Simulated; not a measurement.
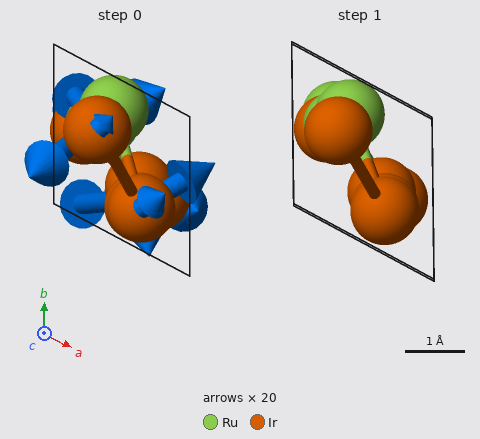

The structure of solid Ir2Ru (a generated structure, set up in P1) (coarse preliminary run) before (left) and after (right) a relaxation, at one scale. The blue arrows give the displacements (the part carried along by the change of the cell is left out), magnified 20 times.

Style: ball-and-stick. Shown: the cell of the calculation, along the c axis.

These are results of DFT PBE, scalar-relativistic, plane waves, PAW, not measurements.

Input
```yaml
crystal:
  lattice:
    - [2.6415005507, 0.0213031521, 0.005375559]
    - [-1.3023012045, 2.3962874803, 0.0088971182]
    - [0.0515802927, 0.1283576453, 25.9640675228]
  atoms:
    - { symbol: Ru, position: [0.3156819029, 0.6950953575, 0.3317836513] }
    - { symbol: Ru, position: [0.4405003226, 0.7881753416, 0.8218037695] }
    - { symbol: Ru, position: [0.3759410574, 0.693651015, 0.1713571389] }
    - { symbol: Ru, position: [0.3361510332, 0.636468778, 0.675022248] }
    - { symbol: Ir, position: [0.224738856, 0.5623549611, 0.5002290981] }
    - { symbol: Ir, position: [0.3206901273, 0.6081253291, -0.0023793681] }
    - { symbol: Ir, position: [0.7505700548, 0.3825931404, 0.4269838256] }
    - { symbol: Ir, position: [0.6425666127, 0.2626888205, 0.911739399] }
    - { symbol: Ir, position: [0.715920786, 0.3600412309, 0.0868331352] }
    - { symbol: Ir, position: [0.6283529139, 0.39716167, 0.5867350009] }
    - { symbol: Ir, position: [0.6254204485, 0.3486580086, 0.2404157162] }
    - { symbol: Ir, position: [0.6234658849, 0.2649863473, 0.7494763854] }
basis:
  ecutwfc: 420
kpoints:
  mp_grid: { grid: [12, 12, 1] }
hamiltonian:
  xc: pbe
scf:
  occupations: { method: gaussian, width: 0.2 }
  lower_state_search: "off"
output:
  forces: true
  stress: true
  eigenvalues: true
relax:
  adjacent_minimum: "off"
  f_tol: 0.025
  max_steps: 60
  cell: { stress_tol: 0.25 }
```

Run as
```bash
dft run input.yaml --threads 1 --pin off --max-ram 2560MiB --backend cpu --events-out ev --progress --plain --runs-dir out
```

### Summarise the run.

The run was cut off at its time limit before the relaxation converged, so the last structure is only a point on the way. The largest move relative to the cell is that of Ir7, 0.20 Å roughly along [−3 −2 −1]. Largest moves by element: Ir 0.20 Å, Ru 0.17 Å. The drawn cell changes as follows: a 2.642 → 2.727 Å (+3.2 %), b 2.727 → 2.771 Å (+1.6 %), c 25.964 → 26.663 Å (+2.7 %), α 89.6° → 89.8°, γ 118.1° → 119.0°; the volume changes by +6.8 %. Near-neighbour distances that change, for instance: Ir5–Ir7 2.209 → 2.566 Å, Ru3–Ir11 2.259 → 2.557 Å, Ru2–Ir12 2.195 → 2.470 Å, Ru3–Ir11 (another image) 2.405 → 2.637 Å. The space group stays P1 (No. 1). Over 1 geometry step the energy falls by 5.185 eV per cell of the calculation. Largest force component: 9.6 eV/Å at the start, 1.9 eV/Å at the end. The pressure goes from 33.14 to −5.10 GPa. Cost: 9.3 min on 1 thread of Intel(R) Xeon(R) Processor @ 2.50GHz (Skylake/Cascade Lake), on a shared host, peak memory 1.2 GiB.
